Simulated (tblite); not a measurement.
# Polarizability calculation, with input and output: GaH$_{5}$S

GaH$_{5}$S, SMILES [SH2+][GaH3-], computed with GFN1-xTB, R-SCC (tblite 0.8.0).

The geometry comes from this level: PBE0-D4/def2-TZVP.

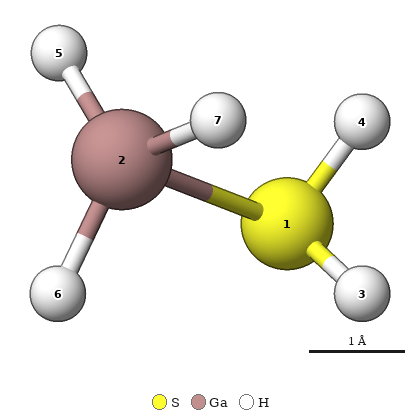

**Figure 1.** The structure as given in the input (ball-and-stick view, seen at a tilt; atoms are numbered from 1 in the order of the input). Sticks mark near contacts.

## Input file (script.py)
```python
import json
import numpy as np
from tblite.interface import Calculator
from tblite.library import ffi
from tblite.interface import symbols_to_numbers

symbols = list(map(str, np.loadtxt("input.xyz", skiprows=2, usecols=0, dtype=str, ndmin=1)))
numbers = np.array(symbols_to_numbers(symbols))
positions = np.loadtxt("input.xyz", skiprows=2, usecols=(1, 2, 3), ndmin=2) / 0.529177210903

def dipole(field):
    calc = Calculator("GFN1-xTB", numbers, positions, charge=0, uhf=0)
    calc.set("verbosity", 0)
    calc.set("accuracy", 0.01)
    calc.add("electric-field", ffi.new("double[3]", list(field)))
    return calc.singlepoint()

F = 0.001  # field step, atomic units
sp = dipole([0.0, 0.0, 0.0])
alpha = np.array([(dipole(F * v).get('dipole') - dipole(-F * v).get('dipole')) / (2 * F) for v in np.eye(3)])
print(f"E = {sp.get('energy'):.8f} Eh")
print("polarizability tensor (bohr^3)")
for row in alpha:
    print("".join(f"{v:12.4f}" for v in row))
w = np.linalg.eigvalsh((alpha + alpha.T) / 2)
print("principal values", np.round(w, 3), " isotropic %.3f" % w.mean())
out = {k: np.asarray(sp.get(k)).tolist() for k in ("energy", "gradient", "charges", "dipole", "orbital-energies", "orbital-occupations")}
out.update(symbols=symbols, positions=(positions * 0.529177210903).tolist(), alpha=alpha.tolist())
json.dump(out, open("results.json", "w"))
```

## File input.xyz
```
7
start geometry
S     -0.794500    -1.301600     0.079900
Ga     0.181600     1.099400    -0.113700
H     -0.081600    -1.698200     1.147200
H      0.042100    -1.903600    -0.781700
H     -0.401300     1.363700    -1.552200
H     -0.587500     1.657800     1.141400
H      1.702400     0.714400     0.033400
```

Run as:
```bash
python script.py
```

## Log
```
E = -7.73873656 Eh
polarizability tensor (bohr^3)
     48.5546     -1.7359     -0.1196
     -1.7359     53.5306     -0.1368
     -0.1196     -0.1367     53.2872
principal values [48.004 53.281 54.088]  isotropic 51.791
```

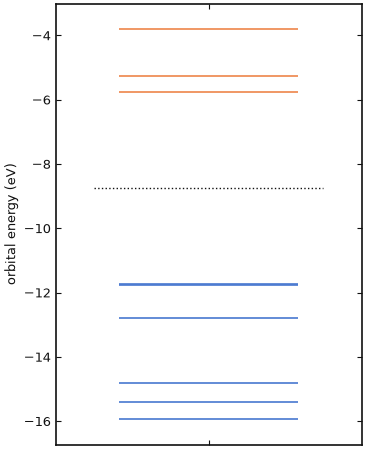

**Figure 2.** Orbital energies near the frontier; the dotted line parts filled from empty levels, and levels within 0.02 eV of each other stand side by side. Highest filled −11.73 eV, lowest empty −5.76 eV, 5.97 eV apart.

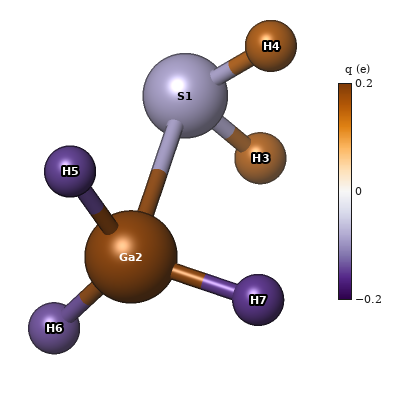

**Figure 3.** Mulliken charges, as the colour of each atom (ball-and-stick view, seen at a tilt; atoms are numbered from 1 in the order of the input). By element: S −0.09, Ga +0.19 and H −0.15 to +0.17 e.

## Results in brief

- outcome: converged
- total energy: −7.738737 hartree
- basis functions: 28
- largest force: 0.974 eV/Å
- HOMO: −11.73 eV
- LUMO: −5.76 eV
- dipole moment: 4.38 D
- hardware: 1 thread of Intel Xeon @ 2.70GHz, 189 GiB of memory available, shared host
- peak memory: 0.067 GiB

The tblite run behind this (7 atoms in its input) took 0.42 s of wall time on one thread of Intel Xeon at 2.7 GHz. The machine was shared with other jobs, which can slow a run.
